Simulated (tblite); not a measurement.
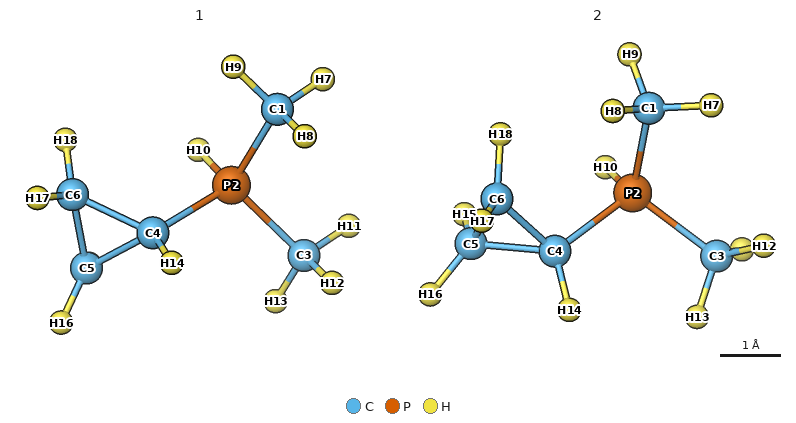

Two geometries of C$_{5}$H$_{12}$P (charge +1), drawn at one scale. One is the start of a relaxation, the other its converged end. The picture is a ball-and-stick view, seen at a tilt.

Method: tblite 0.8.0, GFN2-xTB geometry optimisation, gas phase. 

### Which one is relaxed?

Structure 1 is the relaxed one. The atom that moves furthest after the best rigid fit is H8 (1.59 Å). By element the largest moves are H 1.59 Å, C 0.62 Å, P 0.26 Å. Some distances before and after: C5–H16 1.114 → 1.079 Å, P2–H10 1.408 → 1.380 Å, C1–H9 1.116 → 1.090 Å, C5–C6 1.508 → 1.488 Å. Among the angles between lasting bonds that change: P2–C4–C6 110.9° → 117.9°, P2–C4–H14 118.9° → 114.0°, P2–C3–H12 114.0° → 109.1°. Groups turn about C1–P2 by about 55°, P2–C4 by about 55°, P2–C3 by about 40°. The energy falls by 13.5 kcal/mol in 150 geometry steps.

Run time: the GFN2-xTB geometry optimisation behind this (18 atoms in its input) took 1.4 s on one thread of Arm Neoverse N1, with a peak memory of 0.18 GiB. The host was shared with other jobs.
